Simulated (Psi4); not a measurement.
Energy and gradient calculation, with input and output: HfH₄O₄

The run: energy and gradient calculation of HfH₄O₄, multiplicity 3. Method and program: PBE0/def2-SVP, UKS (Psi4 1.11).

The run did not end well. The geometry is that of the parent species in another charge or spin state. The geometry comes from this level: PBE0-D4/def2-TZVP.

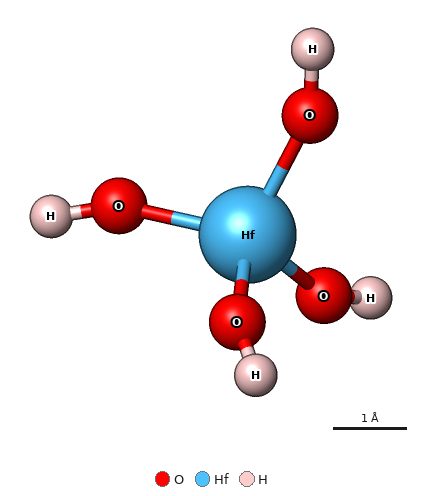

Figure 1. The structure as given in the input (ball-and-stick view, seen at a tilt). Sticks mark near contacts.

Outcome:

```csv
quantity,value
outcome,stopped at the time limit
hardware,"1 thread of AMD EPYC (Zen 5), 32 GiB of memory available, shared host"
wall time,16 min
peak memory,1 GiB
```

What went wrong:

The run was cut off by its time limit, so the output is incomplete.

Input (input.json):
```
{
 "schema_name": "qcschema_input",
 "schema_version": 1,
 "molecule": {
  "schema_name": "qcschema_molecule",
  "schema_version": 2,
  "symbols": ["O", "Hf", "O", "O", "O", "H", "H", "H", "H"],
  "geometry": [-0.87962972, 0.17617917, 3.5444837, -5.669e-05, -5.669e-05, -7.559e-05, 3.55699369, 0.73064371, -0.42690803, -0.70545366, -3.36017871, -1.25734817, -1.97215598, 2.45314797, -1.86056765, -1.22832198, -0.48278723, 5.17941805, 4.98358574, 1.75485637, -0.8073099, -0.40360771, -4.84155392, -2.22857292, -3.35135369, 3.56976824, -2.1431006],
  "molecular_charge": 0,
  "molecular_multiplicity": 3,
  "fix_symmetry": "c1"
 },
 "driver": "gradient",
 "model": {
  "method": "pbe0",
  "basis": "def2-SVP"
 },
 "keywords": {
  "reference": "uks",
  "puream": true,
  "e_convergence": 1e-09,
  "d_convergence": 1e-06,
  "scf_type": "pk",
  "dft_radial_points": 99,
  "dft_spherical_points": 590,
  "maxiter": 100,
  "soscf": true,
  "soscf_start_convergence": 0.001,
  "scf_properties": ["WIBERG_LOWDIN_INDICES", "QUADRUPOLE", "LOWDIN_CHARGES"]
 }
}
```

Launch command:
```bash
psi4 --qcschema input.json -n 1 --memory 2200MB
```

File result.json:
```
{
 "driver": "gradient",
 "model": {
  "method": "pbe0",
  "basis": "def2-SVP"
 }
}
```
